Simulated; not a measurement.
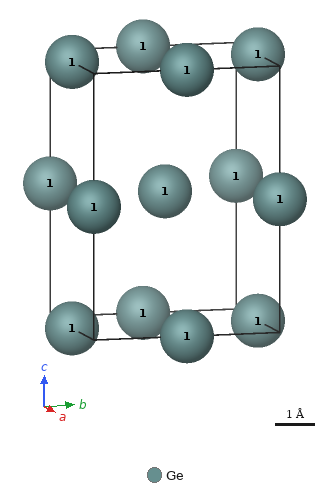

*The starting structure (spheres-only view of the cell 4 times as large as that of the calculation, set on its symmetry axes, seen slightly off an axis; atoms are numbered from 1 in the order of the input). An atom can appear more than once, as a periodic image.*

## Ge: geometry relaxation (part 1 of 2)

Ge (Fmmm, 1 atom in the cell), computed with DFT PBE, scalar-relativistic, plane waves, PAW, no spin polarisation.

The structure was made by a generator, so it may or may not be a known phase. Figures and captions count atoms from 1; the log counts them from 0 in places.

**The input**
```yaml
crystal:
  lattice:
    - [0.0, 2.53605264, 3.54156819]
    - [2.16212278, 0.0, 3.54156819]
    - [2.16212278, 2.53605264, 0.0]
  atoms:
    - { symbol: Ge, position: [0.5, 0.5, 0.5] }
basis:
  ecutwfc: 420
kpoints:
  mp_grid: { grid: [6, 6, 6] }
hamiltonian:
  xc: pbe
scf:
  occupations: { method: gaussian, width: 0.1 }
  lower_state_search: "off"
output:
  forces: true
  stress: true
  eigenvalues: true
relax:
  adjacent_minimum: "off"
  f_tol: 0.04
  max_steps: 70
  cell: { stress_tol: 0.4 }
```

Run as:
```bash
dft run input.yaml --threads 1 --pin off --max-ram 2560MiB --backend cpu --events-out ev --progress --plain --runs-dir out
```

**The program's output**
```
Engine: dft, aarch64-unknown-linux-gnu
Pseudopotentials: kind: paw
Pseudopotential: Ge, paw, valence charge 14, recommended cutoff 420 eV (normal), Ge.paw
Functional definition: PBE
  parameter kappa = 0.804
  parameter beta = 0.06672455060314922
  exchange = pbe_x(kappa = kappa, mu = beta*pi^2/3)
  correlation = pbe_c(beta = beta)
Crystal: 1 atoms, lattice volume = 38.839 Å³
Basis set: ecut = 420 eV, 745 PW (Γ), exchange–correlation on 60×60×48 points (8 copies of the dense FFT grid, shifted against one another)
Bands: 11, of which v1, the nominal top of the filled ones, is band 7 counted from 1 (6 counted from 0)
Symmetry: 8 space group operations
Space group: Fmmm (ITA 69), of the structure as read, at distance tolerance 3.4e-5 Å
k-points: 46 of 216
Non-local potential: Ge, projectors of the file, l = 0: 2, l = 1: 2, l = 2: 3, l = 3: 1
PAW form: soft (Blöchl's): semilocal exchange-correlation on the pseudo side does not see the compensation charge
PAW one-centre angular grid: Ge, 590 points (default); XC on 64 Gauss nodes
Initial density: superposition of atomic densities (neutral atoms: chi_scale 0, normalization atom), corrected by the library's trained network
Initial wavefunctions: pseudopotential atomic-orbital guess
Functional: x = pbe(κ = 0.804, μ = 0.2195149727645171), c = pbe(β = 0.06672455060314922)
SCF iter   1: F=—  HF=-4293.623422 eV  |F-HF|=—  |Δ(HF+E_count)|=         —  Δρ=1.83e-3  dr2=2.47e-3  ethr=1.77e-3  ⟨swp⟩=5.6  Hψ=2832  notcnv=0
preconditioner: auto → Kerker (q_TF=auto, 2.302 Å⁻¹)  [metal: Δε(μ)=0.090 eV  Ē_g=9.405 eV  σ=0.100 eV  W_gap=0.47  n_scr=10 (ndim 8)  ℏωp=11.9 eV  f_vac=0.000  D(μ)=1.30/eV (n_scr^D=10)]
SCF iter   2: F=—  HF=-4293.622962 eV  |F-HF|=—  |Δ(HF+E_count)|=   4.60e-4  Δρ=1.19e-3  dr2=1.17e-3  ethr=1.76e-5  ⟨swp⟩=1.0  Hψ=874  notcnv=0
SCF iter   3: F=—  HF=-4293.622829 eV  |F-HF|=—  |Δ(HF+E_count)|=   1.33e-4  Δρ=3.79e-4  dr2=9.24e-5  ethr=8.38e-6  ⟨swp⟩=2.3  Hψ=630  notcnv=0
SCF iter   4: F=—  HF=-4293.622803 eV  |F-HF|=—  |Δ(HF+E_count)|=   2.59e-5  Δρ=2.10e-4  dr2=1.86e-5  ethr=6.60e-7  ⟨swp⟩=2.0  Hψ=809  notcnv=0
SCF iter   5: F=—  HF=-4293.622814 eV  |F-HF|=—  |Δ(HF+E_count)|=   1.14e-5  Δρ=5.66e-5  dr2=1.06e-6  ethr=1.33e-7  ⟨swp⟩=2.0  Hψ=591  notcnv=0
SCF iter   6: F=-4293.622816 eV  HF=-4293.622816 eV  |F-HF|=1.78e-8  |Δ(HF+E_count)|=   1.20e-6  Δρ=1.48e-5  dr2=9.66e-8  ethr=7.14e-10  ⟨swp⟩=3.6  Hψ=2095  notcnv=0
SCF 1 converged in 6 iterations: F = -4293.622816 eV  dr2 = 9.66e-8
  greatest PAW one-centre occupation: 0.998 electrons in one spin orbital (limit 2), on the Ge atom at site 0 (counted from 0), in its partial waves of l = 2
relax step   1: F+E_penalty+E_count = -4293.62281567 eV  Δ(F+E_penalty+E_count) = +0.000e0 eV  max|allowed force component| = 0.000e0 eV/Å  Δτ_max = 0.0000 Å  P = -9.362 GPa  Ω = 38.839 Å³  (6 SCF iters, dr2 threshold 1.00e-7 eV, accepted)
Crystal: 1 atoms, lattice volume = 33.656 Å³
Basis set: ecut = 420 eV, 657 PW (Γ), exchange–correlation on 60×60×48 points (8 copies of the dense FFT grid, shifted against one another)
Initial density: handed on by an earlier stage of this run
Initial wavefunctions: those handed on with the density
iter 1 solved again at ethr=2.26e-6 eV; its pass at ethr=3.10e-3 eV (dr2=3.16e-4 eV) is discarded
SCF iter   1: F=—  HF=-4293.944351 eV  |F-HF|=—  |Δ(HF+E_count)|=         —  Δρ=1.25e-3  dr2=3.30e-4  ethr=2.26e-6  ⟨swp⟩=2.7  Hψ=4078  notcnv=0
preconditioner: auto → Kerker (q_TF=auto, 2.357 Å⁻¹)  [metal: Δε(μ)=0.046 eV  Ē_g=10.036 eV  σ=0.100 eV  W_gap=0.26  n_scr=10 (ndim 8)  ℏωp=12.8 eV  f_vac=0.000  D(μ)=1.10/eV (n_scr^D=10)]
SCF iter   2: F=—  HF=-4293.944372 eV  |F-HF|=—  |Δ(HF+E_count)|=   2.10e-5  Δρ=8.32e-4  dr2=1.45e-4  ethr=2.26e-6  ⟨swp⟩=2.0  Hψ=807  notcnv=0
SCF iter   3: F=—  HF=-4293.944409 eV  |F-HF|=—  |Δ(HF+E_count)|=   3.75e-5  Δρ=1.95e-4  dr2=1.50e-5  ethr=1.03e-6  ⟨swp⟩=2.0  Hψ=829  notcnv=0
SCF iter   4: F=—  HF=-4293.944408 eV  |F-HF|=—  |Δ(HF+E_count)|=   1.78e-6  Δρ=6.26e-5  dr2=1.62e-6  ethr=1.07e-7  ⟨swp⟩=2.0  Hψ=814  notcnv=0
SCF iter   5: F=-4293.944408 eV  HF=-4293.944408 eV  |F-HF|=1.97e-8  |Δ(HF+E_count)|=   1.92e-7  Δρ=1.06e-5  dr2=6.73e-8  ethr=7.14e-10  ⟨swp⟩=3.5  Hψ=2212  notcnv=0
SCF 2 converged in 5 iterations: F = -4293.944408 eV  dr2 = 6.73e-8
relax step   2: F+E_penalty+E_count = -4293.94440786 eV  Δ(F+E_penalty+E_count) = -3.216e-1 eV  max|allowed force component| = 0.000e0 eV/Å  Δτ_max = 0.0000 Å  P = -10.285 GPa  Ω = 33.656 Å³  energy of the carried Pulay correction = +4.590e-4 eV  (5 SCF iters, dr2 threshold 1.00e-7 eV, accepted)
Crystal: 1 atoms, lattice volume = 29.258 Å³
Basis set: ecut = 420 eV, 567 PW (Γ), exchange–correlation on 60×60×48 points (8 copies of the dense FFT grid, shifted against one another)
iter 1 solved again at ethr=1.18e-5 eV; its pass at ethr=3.10e-3 eV (dr2=1.65e-3 eV) is discarded
SCF iter   1: F=—  HF=-4294.237277 eV  |F-HF|=—  |Δ(HF+E_count)|=         —  Δρ=2.15e-3  dr2=1.69e-3  ethr=1.18e-5  ⟨swp⟩=1.0  Hψ=3780  notcnv=0
preconditioner: auto → none  [insulator: Δε(μ)=0.292 eV  Ē_g=25.176 eV  σ=0.100 eV  W_gap=0.73  n_scr=10 (ndim 8)  ℏωp=25.7 eV  f_vac=0.000  D(μ)=0.41/eV (n_scr^D=0)  ε∞_Penn≈2.0]
SCF iter   2: F=—  HF=-4294.236949 eV  |F-HF|=—  |Δ(HF+E_count)|=   3.28e-4  Δρ=9.57e-4  dr2=2.50e-4  ethr=1.18e-5  ⟨swp⟩=1.0  Hψ=507  notcnv=0
SCF iter   3: F=—  HF=-4294.236933 eV  |F-HF|=—  |Δ(HF+E_count)|=   1.61e-5  Δρ=1.07e-4  dr2=1.98e-6  ethr=1.78e-6  ⟨swp⟩=1.8  Hψ=563  notcnv=0
SCF iter   4: F=—  HF=-4294.236935 eV  |F-HF|=—  |Δ(HF+E_count)|=   1.84e-6  Δρ=5.72e-5  dr2=4.55e-7  ethr=7.14e-10  ⟨swp⟩=6.9  Hψ=2741  notcnv=0
SCF iter   5: F=-4294.236934 eV  HF=-4294.236934 eV  |F-HF|=7.23e-10  |Δ(HF+E_count)|=   2.76e-7  Δρ=2.98e-6  dr2=2.06e-9  ethr=7.14e-10  ⟨swp⟩=2.9  Hψ=1882  notcnv=0
SCF 3 converged in 5 iterations: F = -4294.236934 eV  dr2 = 2.06e-9
relax step   3: F+E_penalty+E_count = -4294.23693427 eV  Δ(F+E_penalty+E_count) = -2.925e-1 eV  max|allowed force component| = 0.000e0 eV/Å  Δτ_max = 0.0000 Å  P = -10.115 GPa  Ω = 29.258 Å³  energy of the carried Pulay correction = +9.042e-4 eV  (5 SCF iters, dr2 threshold 1.00e-7 eV, accepted)
Crystal: 1 atoms, lattice volume = 25.238 Å³
Basis set: ecut = 420 eV, 495 PW (Γ), exchange–correlation on 60×60×48 points (8 copies of the dense FFT grid, shifted against one another)
iter 1 solved again at ethr=3.03e-5 eV; its pass at ethr=3.10e-3 eV (dr2=4.24e-3 eV) is discarded
SCF iter   1: F=—  HF=-4294.471390 eV  |F-HF|=—  |Δ(HF+E_count)|=         —  Δρ=3.45e-3  dr2=4.29e-3  ethr=3.03e-5  ⟨swp⟩=1.0  Hψ=3825  notcnv=0
preconditioner: auto → none  [insulator: Δε(μ)=0.237 eV  Ē_g=25.814 eV  σ=0.100 eV  W_gap=0.89  n_scr=10 (ndim 8)  ℏωp=27.7 eV  f_vac=0.000  D(μ)=0.09/eV (n_scr^D=0)  ε∞_Penn≈2.1]
SCF iter   2: F=—  HF=-4294.470304 eV  |F-HF|=—  |Δ(HF+E_count)|=   1.09e-3  Δρ=1.35e-3  dr2=5.44e-4  ethr=3.03e-5  ⟨swp⟩=1.1  Hψ=514  notcnv=0
SCF iter   3: F=—  HF=-4294.470214 eV  |F-HF|=—  |Δ(HF+E_count)|=   8.98e-5  Δρ=1.91e-4  dr2=3.77e-6  ethr=3.88e-6  ⟨swp⟩=1.8  Hψ=569  notcnv=0
SCF iter   4: F=—  HF=-4294.470218 eV  |F-HF|=—  |Δ(HF+E_count)|=   3.69e-6  Δρ=3.28e-5  dr2=1.96e-7  ethr=2.69e-8  ⟨swp⟩=2.0  Hψ=813  notcnv=0
SCF iter   5: F=-4294.470218 eV  HF=-4294.470218 eV  |F-HF|=8.77e-9  |Δ(HF+E_count)|=   3.32e-7  Δρ=6.86e-6  dr2=1.67e-8  ethr=7.14e-10  ⟨swp⟩=5.1  Hψ=2482  notcnv=0
SCF 4 converged in 5 iterations: F = -4294.470218 eV  dr2 = 1.67e-8
relax step   4: F+E_penalty+E_count = -4294.47021770 eV  Δ(F+E_penalty+E_count) = -2.333e-1 eV  max|allowed force component| = 0.000e0 eV/Å  Δτ_max = 0.0000 Å  P = -7.758 GPa  Ω = 25.238 Å³  energy of the carried Pulay correction = +1.364e-3 eV  (5 SCF iters, dr2 threshold 1.00e-7 eV, accepted)
Crystal: 1 atoms, lattice volume = 22.085 Å³
Basis set: ecut = 420 eV, 427 PW (Γ), exchange–correlation on 60×60×48 points (8 copies of the dense FFT grid, shifted against one another)
iter 1 solved again at ethr=4.05e-6 eV; its pass at ethr=3.10e-3 eV (dr2=5.67e-4 eV) is discarded
SCF iter   1: F=—  HF=-4294.593178 eV  |F-HF|=—  |Δ(HF+E_count)|=         —  Δρ=1.70e-3  dr2=5.60e-4  ethr=4.05e-6  ⟨swp⟩=2.1  Hψ=4153  notcnv=0
preconditioner: auto → none  [insulator: Δε(μ)=0.166 eV  Ē_g=26.453 eV  σ=0.100 eV  W_gap=0.56  n_scr=2 (ndim 8)  ℏωp=29.6 eV  f_vac=0.000  D(μ)=0.31/eV (n_scr^D=0)  ε∞_Penn≈2.2]
SCF iter   2: F=—  HF=-4294.593192 eV  |F-HF|=—  |Δ(HF+E_count)|=   1.41e-5  Δρ=7.88e-4  dr2=8.85e-5  ethr=4.00e-6  ⟨swp⟩=1.0  Hψ=506  notcnv=0
SCF iter   3: F=—  HF=-4294.593226 eV  |F-HF|=—  |Δ(HF+E_count)|=   3.40e-5  Δρ=1.15e-4  dr2=1.25e-6  ethr=6.32e-7  ⟨swp⟩=1.3  Hψ=530  notcnv=0
SCF iter   4: F=—  HF=-4294.593227 eV  |F-HF|=—  |Δ(HF+E_count)|=   9.49e-7  Δρ=1.88e-5  dr2=5.24e-8  ethr=7.14e-10  ⟨swp⟩=5.4  Hψ=2522  notcnv=0
SCF iter   5: F=-4294.593227 eV  HF=-4294.593227 eV  |F-HF|=1.97e-10  |Δ(HF+E_count)|=   9.48e-8  Δρ=3.42e-6  dr2=1.50e-9  ethr=3.74e-10  ⟨swp⟩=5.0  Hψ=2320  notcnv=0
SCF 5 converged in 5 iterations: F = -4294.593227 eV  dr2 = 1.50e-9
relax step   5: F+E_penalty+E_count = -4294.59322717 eV  Δ(F+E_penalty+E_count) = -1.230e-1 eV  max|allowed force component| = 0.000e0 eV/Å  Δτ_max = 0.0000 Å  P = -3.586 GPa  Ω = 22.085 Å³  energy of the carried Pulay correction = +1.765e-3 eV  (5 SCF iters, dr2 threshold 1.00e-7 eV, accepted)
Crystal: 1 atoms, lattice volume = 20.517 Å³
Basis set: ecut = 420 eV, 399 PW (Γ), exchange–correlation on 60×60×48 points (8 copies of the dense FFT grid, shifted against one another)
iter 1 solved again at ethr=1.74e-5 eV; its pass at ethr=3.10e-3 eV (dr2=2.44e-3 eV) is discarded
SCF iter   1: F=—  HF=-4294.641028 eV  |F-HF|=—  |Δ(HF+E_count)|=         —  Δρ=2.95e-3  dr2=2.52e-3  ethr=1.74e-5  ⟨swp⟩=1.0  Hψ=3886  notcnv=0
preconditioner: auto → none  [insulator: Δε(μ)=0.293 eV  Ē_g=26.792 eV  σ=0.100 eV  W_gap=0.60  n_scr=2 (ndim 8)  ℏωp=30.7 eV  f_vac=0.000  D(μ)=0.32/eV (n_scr^D=0)  ε∞_Penn≈2.3]
SCF iter   2: F=—  HF=-4294.640206 eV  |F-HF|=—  |Δ(HF+E_count)|=   8.22e-4  Δρ=1.01e-3  dr2=2.43e-4  ethr=1.74e-5  ⟨swp⟩=1.3  Hψ=527  notcnv=0
SCF iter   3: F=—  HF=-4294.640137 eV  |F-HF|=—  |Δ(HF+E_count)|=   6.91e-5  Δρ=1.14e-4  dr2=1.73e-6  ethr=1.74e-6  ⟨swp⟩=1.9  Hψ=581  notcnv=0
SCF iter   4: F=—  HF=-4294.640137 eV  |F-HF|=—  |Δ(HF+E_count)|=   1.00e-7  Δρ=7.10e-5  dr2=5.26e-7  ethr=7.14e-10  ⟨swp⟩=6.4  Hψ=2762  notcnv=0
SCF iter   5: F=-4294.640137 eV  HF=-4294.640137 eV  |F-HF|=1.24e-8  |Δ(HF+E_count)|=   2.15e-7  Δρ=2.24e-5  dr2=5.10e-8  ethr=7.14e-10  ⟨swp⟩=2.1  Hψ=1826  notcnv=0
SCF 6 converged in 5 iterations: F = -4294.640137 eV  dr2 = 5.10e-8
relax step   6: F+E_penalty+E_count = -4294.64013731 eV  Δ(F+E_penalty+E_count) = -4.691e-2 eV  max|allowed force component| = 0.000e0 eV/Å  Δτ_max = 0.0000 Å  P = -1.681 GPa  Ω = 20.517 Å³  energy of the carried Pulay correction = +1.977e-3 eV  (5 SCF iters, dr2 threshold 1.00e-7 eV, accepted)
Crystal: 1 atoms, lattice volume = 19.107 Å³
Basis set: ecut = 420 eV, 367 PW (Γ), exchange–correlation on 60×60×48 points (8 copies of the dense FFT grid, shifted against one another)
iter 1 solved again at ethr=9.65e-6 eV; its pass at ethr=3.10e-3 eV (dr2=1.35e-3 eV) is discarded
SCF iter   1: F=—  HF=-4294.640884 eV  |F-HF|=—  |Δ(HF+E_count)|=         —  Δρ=2.43e-3  dr2=1.44e-3  ethr=9.65e-6  ⟨swp⟩=2.1  Hψ=4342  notcnv=0
preconditioner: auto → none  [insulator: Δε(μ)=0.308 eV  Ē_g=27.124 eV  σ=0.100 eV  W_gap=0.81  n_scr=2 (ndim 8)  ℏωp=31.8 eV  f_vac=0.000  D(μ)=0.39/eV (n_scr^D=0)  ε∞_Penn≈2.4]
SCF iter   2: F=—  HF=-4294.640454 eV  |F-HF|=—  |Δ(HF+E_count)|=   4.30e-4  Δρ=9.50e-4  dr2=2.00e-4  ethr=9.65e-6  ⟨swp⟩=1.2  Hψ=518  notcnv=0
SCF iter   3: F=—  HF=-4294.640407 eV  |F-HF|=—  |Δ(HF+E_count)|=   4.72e-5  Δρ=9.24e-5  dr2=1.05e-6  ethr=1.43e-6  ⟨swp⟩=1.9  Hψ=591  notcnv=0
SCF iter   4: F=—  HF=-4294.640406 eV  |F-HF|=—  |Δ(HF+E_count)|=   5.99e-7  Δρ=4.71e-5  dr2=2.00e-7  ethr=7.14e-10  ⟨swp⟩=7.0  Hψ=3082  notcnv=0
SCF iter   5: F=-4294.640406 eV  HF=-4294.640406 eV  |F-HF|=4.02e-9  |Δ(HF+E_count)|=   2.95e-7  Δρ=5.60e-6  dr2=8.52e-9  ethr=7.14e-10  ⟨swp⟩=5.7  Hψ=2491  notcnv=0
SCF 7 converged in 5 iterations: F = -4294.640406 eV  dr2 = 8.52e-9
relax step   7: F+E_penalty+E_count = -4294.64040575 eV  Δ(F+E_penalty+E_count) = -2.684e-4 eV  max|allowed force component| = 0.000e0 eV/Å  Δτ_max = 0.0000 Å  P = +1.612 GPa  Ω = 19.107 Å³  energy of the carried Pulay correction = +2.178e-3 eV  (5 SCF iters, dr2 threshold 1.00e-7 eV, accepted)
Crystal: 1 atoms, lattice volume = 19.705 Å³
Basis set: ecut = 420 eV, 391 PW (Γ), exchange–correlation on 60×60×48 points (8 copies of the dense FFT grid, shifted against one another)
iter 1 solved again at ethr=2.60e-6 eV; its pass at ethr=3.10e-3 eV (dr2=3.65e-4 eV) is discarded
SCF iter   1: F=—  HF=-4294.649237 eV  |F-HF|=—  |Δ(HF+E_count)|=         —  Δρ=1.19e-3  dr2=3.75e-4  ethr=2.60e-6  ⟨swp⟩=1.9  Hψ=4301  notcnv=0
preconditioner: auto → none  [insulator: Δε(μ)=0.121 eV  Ē_g=27.001 eV  σ=0.100 eV  W_gap=0.60  n_scr=2 (ndim 8)  ℏωp=31.3 eV  f_vac=0.000  D(μ)=0.19/eV (n_scr^D=0)  ε∞_Penn≈2.3]
SCF iter   2: F=—  HF=-4294.649120 eV  |F-HF|=—  |Δ(HF+E_count)|=   1.18e-4  Δρ=4.37e-4  dr2=4.65e-5  ethr=2.60e-6  ⟨swp⟩=1.3  Hψ=520  notcnv=0
SCF iter   3: F=—  HF=-4294.649107 eV  |F-HF|=—  |Δ(HF+E_count)|=   1.27e-5  Δρ=4.04e-5  dr2=1.43e-7  ethr=3.32e-7  ⟨swp⟩=1.8  Hψ=575  notcnv=0
SCF iter   4: F=-4294.649107 eV  HF=-4294.649107 eV  |F-HF|=7.05e-8  |Δ(HF+E_count)|=   1.87e-7  Δρ=1.92e-5  dr2=3.36e-8  ethr=7.14e-10  ⟨swp⟩=5.4  Hψ=2533  notcnv=0
SCF 8 converged in 4 iterations: F = -4294.649107 eV  dr2 = 3.36e-8
```

The PBE cell relaxation behind this needed 24 s of wall time on one thread of Arm Neoverse N1, with a peak memory of 0.29 GiB. The host was shared with other jobs. The program was a development build.
